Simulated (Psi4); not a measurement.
# Molecular dynamics of C$_{2}$H$_{5}$NSi (part 1 of 2)

The run: molecular dynamics of C$_{2}$H$_{5}$NSi. Method and program: B3LYP/pcseg-1, RKS, dispersion D3(BJ) (Psi4 1.11).

The geometry comes from this level: PBE0-D4/def2-TZVP.

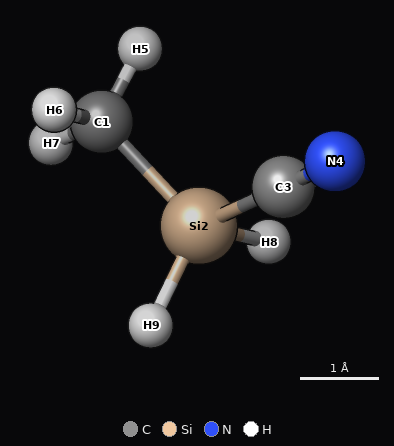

**Figure 1.** The structure as given in the input (ball-and-stick view, seen at a tilt; atoms are numbered from 1 in the order of the input). Bond lengths as drawn: C–H 1.09 Å, C–N 1.15 Å, C–Si 1.86 Å and H–Si 1.48 Å.

The input (run.py)
```python
import numpy as np
from ase.calculators.psi4 import Psi4
from ase.io import read
from ase import units
from ase.md.velocitydistribution import MaxwellBoltzmannDistribution, Stationary
from ase.md.verlet import VelocityVerlet

atoms = read('c2h5nsi.xyz')
calc = Psi4(atoms=atoms, method='b3lyp-d3bj2b', basis='pcseg-1', memory='1600MB', num_threads=1, charge=0, multiplicity=1, label='calc', reference='rks')
atoms.calc = calc

MaxwellBoltzmannDistribution(atoms, temperature_K=300.0, rng=np.random.default_rng(847))
Stationary(atoms)
dyn = VelocityVerlet(atoms, 0.5 * units.fs)
def show():
    ep, ek = atoms.get_potential_energy(), atoms.get_kinetic_energy()
    print(f'step {dyn.nsteps:3d}  Epot {ep:14.6f}  Ekin {ek:9.6f}  Etot {ep + ek:14.6f} eV  T {atoms.get_temperature():7.1f} K')
dyn.attach(show)
dyn.run(25)
```

File c2h5nsi.xyz
```
9
C2H5NSi
C     -0.672000     0.931100    -0.497500
Si    -0.146800    -0.554600     0.488300
C      1.638300    -0.910100     0.129800
N      2.747300    -1.112400    -0.107600
H     -0.554100     0.746100    -1.566800
H     -0.072800     1.803400    -0.229800
H     -1.721900     1.160400    -0.300900
H     -0.893300    -1.779400     0.117000
H     -0.236400    -0.330800     1.950300
```

Run on 1 thread of Intel Xeon @ 2.90GHz (Ice Lake), 32 GiB of memory available, shared host.

Command:
```bash
python run.py
```

The program's output
```
gradient() will perform analytic gradient computation.

   => Loading Basis Set <=

    Name: PCSEG-1
    Role: ORBITAL
    Keyword: BASIS

   => B3LYP-D3(BJ): Empirical Dispersion <=

        s6 =       1.000000
        s8 =       1.988900
        a1 =       0.398100
        a2 =       4.421100

         ---------------------------------------------------------
                                   SCF
                              RKS Reference
                        1 Threads,   1525 MiB Core
         ---------------------------------------------------------

  ==> Geometry <==

    Molecular point group: c1
    Full point group: C1

    Geometry (in Angstrom), charge = 0, multiplicity = 1:

       Center              X                  Y                   Z               Mass
    ------------   -----------------  -----------------  -----------------  -----------------
         C           -1.252293378246     1.382573695197    -0.586371256255    12.000000000000
         SI          -0.773247294131    -0.155875444712     0.363990456440    27.976926534650
         C            1.041080950975    -0.496322035108    -0.046056932231    12.000000000000
         N            2.172905642258    -0.730643341927    -0.159134553055    14.003074004430
         H           -0.941692000572     1.314611222304    -1.656760850997     1.007825032230
         H           -0.663795272938     2.201861680143    -0.120280266201     1.007825032230
         H           -2.316487503541     1.662984007962    -0.534106783823     1.007825032230
         H           -1.493345486054    -1.380764975520     0.069276055660     1.007825032230
         H           -0.795804133225     0.127732400182     1.878889122664     1.007825032230

  Running in c1 symmetry.

  Rotational constants: A =      0.47369  B =      0.10971  C =      0.09373 [cm^-1]
  Rotational constants: A =  14200.80586  B =   3288.96309  C =   2810.07588 [MHz]
  Nuclear repulsion =  136.669429905774223

  Charge       = 0
  Multiplicity = 1
  Electrons    = 38
  Nalpha       = 19
  Nbeta        = 19

  ==> Algorithm <==

  SCF Algorithm Type is DF.
  DIIS enabled.
  MOM disabled.
  Fractional occupation disabled.
  Guess Type is SAD.
  Energy threshold   = 1.00e-08
  Density threshold  = 1.00e-08
  Integral threshold = 1.00e-12

  ==> Primary Basis <==

  Basis Set: PCSEG-1
    Blend: PCSEG-1
    Number of shells: 41
    Number of basis functions: 85
    Number of Cartesian functions: 89
    Spherical Harmonics?: true
    Max angular momentum: 2

  ==> DFT Potential <==

   => LibXC <=

    Version 7.1.2

   => Composite Functional: B3LYP-D3BJ2B <=

    B3LYP-d3bj2b Hyb-GGA Exchange-Correlation Functional

    Deriv               =              1
    GGA                 =           TRUE
    Meta                =          FALSE

    Exchange Hybrid     =           TRUE
    MP2 Hybrid          =          FALSE

   => Exchange Functionals <=

    0.0800   Slater exchange
    0.7200         Becke 88

   => Exact (HF) Exchange <=

    0.2000               HF

   => Correlation Functionals <=

    0.1900   Vosko, Wilk & Nusair (VWN5_RPA)
    0.8100   Lee, Yang & Parr

   => LibXC Density Thresholds  <==

    XC_HYB_GGA_XC_B3LYP:  1.00E-15

   => Molecular Quadrature <=

    Radial Scheme          =       TREUTLER
    Pruning Scheme         =           NONE
    Nuclear Scheme         =       TREUTLER

    Blocking Scheme        =         OCTREE
    BS radius alpha        =              1
    Pruning alpha          =              1
    Radial Points          =             75
    Spherical Points       =            302
    Total Points           =         195248
    Total Blocks           =           1497
    Max Points             =            256
    Max Functions          =             84
    Weights Tolerance      =       1.00E-15

   => Loading Basis Set <=

    Name: (PCSEG-1 AUX)
    Role: JKFIT
    Keyword: DF_BASIS_SCF

  ==> Integral Setup <==

  DFHelper Memory: AOs need 0.026 GiB; user supplied 0.748 GiB.
  SCF_SUBTYPE=INCORE selected. In-core MEM_DF algorithm will be used.
  Using in-core AOs.

  ==> MemDFJK: Density-Fitted J/K Matrices <==

    J tasked:                   Yes
    K tasked:                   Yes
    wK tasked:                   No
    Memory [MiB]:               765
    Algorithm:                 Core
    Schwarz Cutoff:           1E-12
    Mask sparsity (%):       1.9654
    Fitting Condition:        1E-10

   => Auxiliary Basis Set <=

  Basis Set: (PCSEG-1 AUX)
    Blend: DEF2-UNIVERSAL-JKFIT
    Number of shells: 143
    Number of basis functions: 445
    Number of Cartesian functions: 526
    Spherical Harmonics?: true
    Max angular momentum: 4

  Cached 100.0% of DFT collocation blocks in 0.370 [GiB].

  Minimum eigenvalue in the overlap matrix is 6.4934993517E-03.
  Reciprocal condition number of the overlap matrix is 1.2021147632E-03.
    Using symmetric orthogonalization.

  ==> Pre-Iterations <==

  SCF Guess: Superposition of Atomic Densities via on-the-fly atomic UHF (no occupation information).

   -------------------------
    Irrep   Nso     Nmo
   -------------------------
     A         85      85
   -------------------------
    Total      85      85
   -------------------------

  ==> Iterations <==

                           Total Energy        Delta E     RMS |[F,P]|

   @DF-RKS iter SAD:  -422.59107567589092   -4.22591e+02   0.00000e+00
   @DF-RKS iter   1:  -423.11344780451606   -5.22372e-01   9.48288e-03 DIIS/ADIIS
   @DF-RKS iter   2:  -422.89559630765268    2.17851e-01   1.16910e-02 DIIS/ADIIS
   @DF-RKS iter   3:  -423.41374011838508   -5.18144e-01   3.77945e-03 DIIS/ADIIS
   @DF-RKS iter   4:  -423.45769227507117   -4.39522e-02   1.14753e-03 DIIS/ADIIS
   @DF-RKS iter   5:  -423.46193706591419   -4.24479e-03   2.00468e-04 DIIS/ADIIS
   @DF-RKS iter   6:  -423.46210506789595   -1.68002e-04   3.98363e-05 DIIS
   @DF-RKS iter   7:  -423.46211195932239   -6.89143e-06   9.04585e-06 DIIS
   @DF-RKS iter   8:  -423.46211229399182   -3.34669e-07   1.55181e-06 DIIS
   @DF-RKS iter   9:  -423.46211230418862   -1.01968e-08   2.22314e-07 DIIS
   @DF-RKS iter  10:  -423.46211230437751   -1.88891e-10   5.31175e-08 DIIS
   @DF-RKS iter  11:  -423.46211230438786   -1.03455e-11   6.42990e-09 DIIS
  Energy and wave function converged.

  ==> Post-Iterations <==

   Electrons on quadrature grid:
      Ntotal   =   37.9999912450 ; deviation = -8.755e-06

    Orbital Energies [Eh]
    ---------------------

    Doubly Occupied:

       1A    -66.150176     2A    -14.326516     3A    -10.200866
       4A    -10.193598     5A     -5.321426     6A     -3.684851
       7A     -3.682487     8A     -3.682080     9A     -0.908702
      10A     -0.728814    11A     -0.587903    12A     -0.460054
      13A     -0.437847    14A     -0.425424    15A     -0.378145
      16A     -0.372066    17A     -0.361346    18A     -0.341559
      19A     -0.338048

    Virtual:

      20A     -0.023326    21A     -0.010048    22A      0.018174
      23A      0.045450    24A      0.063911    25A      0.076402
      26A      0.082199    27A      0.097108    28A      0.105620
      29A      0.154693    30A      0.165497    31A      0.229107
      32A      0.261645    33A      0.357593    34A      0.385574
      35A      0.405280    36A      0.457777    37A      0.466146
      38A      0.476615    39A      0.539595    40A      0.556447
      41A      0.601200    42A      0.605748    43A      0.621422
      44A      0.625138    45A      0.654980    46A      0.660060
      47A      0.697176    48A      0.789688    49A      0.798965
      50A      0.864908    51A      0.895651    52A      0.927666
      53A      1.022729    54A      1.097232    55A      1.367255
      56A      1.397021    57A      1.454265    58A      1.587689
      59A      1.589393    60A      1.617919    61A      1.643799
      62A      1.827799    63A      1.837048    64A      1.872724
      65A      1.898059    66A      1.909456    67A      1.923534
      68A      1.952941    69A      1.995259    70A      2.090646
      71A      2.095037    72A      2.127445    73A      2.153681
      74A      2.309438    75A      2.448662    76A      2.513673
      77A      2.592461    78A      2.615200    79A      2.641369
      80A      2.709351    81A      2.717461    82A      2.925652
      83A      3.071495    84A      3.149009    85A      3.173950

    Final Occupation by Irrep:
              A
    DOCC [    19 ]
    NA   [    19 ]
    NB   [    19 ]

  @DF-RKS Final Energy:  -423.46211230438786

   => Energetics <=

    Nuclear Repulsion Energy =            136.6694299057742228
    One-Electron Energy =                -851.6909748970441569
    Two-Electron Energy =                 324.2389152071413037
    DFT Exchange-Correlation Energy =     -32.6681965862322983
    Empirical Dispersion Energy =          -0.0112859340269316
    VV10 Nonlocal Energy =                  0.0000000000000000
    Total Energy =                       -423.4621123043878583

Computation Completed

Properties will be evaluated at   0.000000,   0.000000,   0.000000 [a0]

Properties computed using the SCF density matrix

 Multipole Moments:

 ------------------------------------------------------------------------------------
     Multipole            Electronic (a.u.)      Nuclear  (a.u.)        Total (a.u.)
 ------------------------------------------------------------------------------------

 L = 1.  Multiply by 2.5417464519 to convert [e a0] to [Debye]
 Dipole X            :          4.3161181           -5.8459086           -1.5297905
 Dipole Y            :         -3.1444596            3.6796269            0.5351672
 Dipole Z            :          0.3538924           -0.3318876            0.0220048
 Magnitude           :                                                    1.6208477

 ------------------------------------------------------------------------------------

	total time  =          5 seconds =       0.08 minutes

         ------------------------------------------------------------
                                   SCF GRAD
         ------------------------------------------------------------

  ==> Geometry <==

    Molecular point group: c1
    Full point group: C1

    Geometry (in Angstrom), charge = 0, multiplicity = 1:

       Center              X                  Y                   Z               Mass
    ------------   -----------------  -----------------  -----------------  -----------------
         C           -1.252293378246     1.382573695197    -0.586371256255    12.000000000000
         SI          -0.773247294131    -0.155875444712     0.363990456440    27.976926534650
         C            1.041080950975    -0.496322035108    -0.046056932231    12.000000000000
         N            2.172905642258    -0.730643341927    -0.159134553055    14.003074004430
         H           -0.941692000572     1.314611222304    -1.656760850997     1.007825032230
         H           -0.663795272938     2.201861680143    -0.120280266201     1.007825032230
         H           -2.316487503541     1.662984007962    -0.534106783823     1.007825032230
         H           -1.493345486054    -1.380764975520     0.069276055660     1.007825032230
         H           -0.795804133225     0.127732400182     1.878889122664     1.007825032230

  Nuclear repulsion =  136.669429905774223

  ==> Basis Set <==

  Basis Set: PCSEG-1
    Blend: PCSEG-1
    Number of shells: 41
    Number of basis functions: 85
    Number of Cartesian functions: 89
    Spherical Harmonics?: true
    Max angular momentum: 2

  ==> DFJKGrad: Density-Fitted SCF Gradients <==

    Gradient:                    1
    J tasked:                  Yes
    K tasked:                  Yes
    wK tasked:                  No
    Integrals threads:           1
    Memory [MiB]:             1144
    Schwarz Cutoff:          1E-12
    Fitting Condition:       1E-10

   => Auxiliary Basis Set <=

  Basis Set: (PCSEG-1 AUX)
    Blend: DEF2-UNIVERSAL-JKFIT
    Number of shells: 143
    Number of basis functions: 445
    Number of Cartesian functions: 526
    Spherical Harmonics?: true
    Max angular momentum: 4

  ==> DFT Potential <==

   => LibXC <=

    Version 7.1.2

   => Composite Functional: B3LYP-D3BJ2B <=

    B3LYP-d3bj2b Hyb-GGA Exchange-Correlation Functional

    Deriv               =              1
    GGA                 =           TRUE
    Meta                =          FALSE

    Exchange Hybrid     =           TRUE
    MP2 Hybrid          =          FALSE

   => Exchange Functionals <=

    0.0800   Slater exchange
    0.7200         Becke 88

   => Exact (HF) Exchange <=

    0.2000               HF

   => Correlation Functionals <=

    0.1900   Vosko, Wilk & Nusair (VWN5_RPA)
    0.8100   Lee, Yang & Parr

   => LibXC Density Thresholds  <==

    XC_HYB_GGA_XC_B3LYP:  1.00E-15

   => Molecular Quadrature <=

    Radial Scheme          =       TREUTLER
    Pruning Scheme         =           NONE
    Nuclear Scheme         =       TREUTLER

    Blocking Scheme        =         OCTREE
    BS radius alpha        =              1
    Pruning alpha          =              1
    Radial Points          =             75
    Spherical Points       =            302
    Total Points           =         195248
    Total Blocks           =           1497
    Max Points             =            256
    Max Functions          =             84
    Weights Tolerance      =       1.00E-15

  -Total Gradient:
     Atom            X                  Y                   Z
    ------   -----------------  -----------------  -----------------
       1       -0.007573635581    -0.007277035112     0.007221050757
       2       -0.014153154717    -0.013556373549    -0.017437042309
       3        0.006105737159     0.000959272746    -0.007018007291
       4        0.001946633405    -0.001219169805     0.002885008099
       5        0.004660965176    -0.000308779379    -0.011257858047
       6        0.004760954307     0.003710963564     0.005302068158
       7       -0.002897707707     0.003670846816    -0.000649764253
       8        0.007029488301     0.009522916485     0.003862066872
       9        0.000067617039     0.004525178231     0.017126692798

	total time  =          2 seconds =       0.03 minutes
```

Standard output
```
step   0  Epot  -11523.082545  Ekin  0.246390  Etot  -11522.836155 eV  T   211.8 K
step   1  Epot  -11523.079457  Ekin  0.243316  Etot  -11522.836141 eV  T   209.2 K
step   2  Epot  -11523.066836  Ekin  0.230846  Etot  -11522.835990 eV  T   198.4 K
step   3  Epot  -11523.046964  Ekin  0.211230  Etot  -11522.835735 eV  T   181.6 K
step   4  Epot  -11523.023798  Ekin  0.188363  Etot  -11522.835435 eV  T   161.9 K
step   5  Epot  -11523.002018  Ekin  0.166855  Etot  -11522.835163 eV  T   143.4 K
step   6  Epot  -11522.985898  Ekin  0.150914  Etot  -11522.834984 eV  T   129.7 K
step   7  Epot  -11522.978262  Ekin  0.143321  Etot  -11522.834941 eV  T   123.2 K
step   8  Epot  -11522.979812  Ekin  0.144771  Etot  -11522.835040 eV  T   124.4 K
step   9  Epot  -11522.989007  Ekin  0.153753  Etot  -11522.835253 eV  T   132.2 K
step  10  Epot  -11523.002515  Ekin  0.166992  Etot  -11522.835523 eV  T   143.5 K
step  11  Epot  -11523.016122  Ekin  0.180344  Etot  -11522.835778 eV  T   155.0 K
step  12  Epot  -11523.025841  Ekin  0.189887  Etot  -11522.835954 eV  T   163.2 K
step  13  Epot  -11523.028947  Ekin  0.192940  Etot  -11522.836006 eV  T   165.9 K
step  14  Epot  -11523.024661  Ekin  0.188734  Etot  -11522.835927 eV  T   162.2 K
step  15  Epot  -11523.014287  Ekin  0.178540  Etot  -11522.835747 eV  T   153.5 K
step  16  Epot  -11523.000724  Ekin  0.165196  Etot  -11522.835527 eV  T   142.0 K
step  17  Epot  -11522.987483  Ekin  0.152140  Etot  -11522.835343 eV  T   130.8 K
step  18  Epot  -11522.977541  Ekin  0.142293  Etot  -11522.835248 eV  T   122.3 K
step  19  Epot  -11522.972480  Ekin  0.137220  Etot  -11522.835260 eV  T   118.0 K
step  20  Epot  -11522.972228  Ekin  0.136876  Etot  -11522.835351 eV  T   117.7 K
step  21  Epot  -11522.975443  Ekin  0.139969  Etot  -11522.835474 eV  T   120.3 K
step  22  Epot  -11522.980260  Ekin  0.144680  Etot  -11522.835580 eV  T   124.4 K
step  23  Epot  -11522.985023  Ekin  0.149377  Etot  -11522.835645 eV  T   128.4 K
step  24  Epot  -11522.988712  Ekin  0.153045  Etot  -11522.835667 eV  T   131.6 K
step  25  Epot  -11522.991005  Ekin  0.155344  Etot  -11522.835661 eV  T   133.5 K
```

Trajectory as extended XYZ (Å, eV, eV/Å), 23 of the 26 frames kept, from step=0 to step=25
```
9
Properties=species:S:1:pos:R:3:forces:R:3 step=0 energy=-11523.08264
C    -0.6720    0.9311   -0.4975   -0.0118   0.0091  -0.0016
Si   -0.1468   -0.5546    0.4883   -0.0395  -0.1342   0.1227
C     1.6383   -0.9101    0.1298   -0.8324   0.1541   0.1758
N     2.7473   -1.1124   -0.1076    1.0075  -0.1848  -0.2148
H    -0.5541    0.7461   -1.5668    0.0173  -0.0207  -0.1838
H    -0.0728    1.8034   -0.2298    0.0959   0.1531   0.0372
H    -1.7219    1.1604   -0.3009   -0.1745   0.0481   0.0247
H    -0.8933   -1.7794    0.1170   -0.0452  -0.0465  -0.0216
H    -0.2364   -0.3308    1.9503   -0.0148   0.0205   0.0616
9
Properties=species:S:1:pos:R:3:forces:R:3 step=1 energy=-11523.07955
C    -0.6712    0.9309   -0.4949   -0.0084   0.2174  -0.2915
Si   -0.1479   -0.5545    0.4882   -0.0572  -0.3276  -0.1819
C     1.6387   -0.9100    0.1268   -0.9502   0.1764   0.2034
N     2.7479   -1.1136   -0.1051    1.0906  -0.2002  -0.2337
H    -0.5458    0.7587   -1.5742   -0.0078  -0.0215   0.0933
H    -0.0685    1.8070   -0.2246   -0.0088   0.0069   0.0253
H    -1.7256    1.1681   -0.3110   -0.0487   0.0058   0.0348
H    -0.8966   -1.7883    0.1182    0.0262   0.0811   0.0097
H    -0.2333   -0.3309    1.9355   -0.0331   0.0604   0.3407
```

The Psi4 run behind this (9 atoms in its input) took 2.9 min (wall time) on one thread of Intel Xeon Platinum 8375C (Ice Lake). The machine was shared with other jobs.
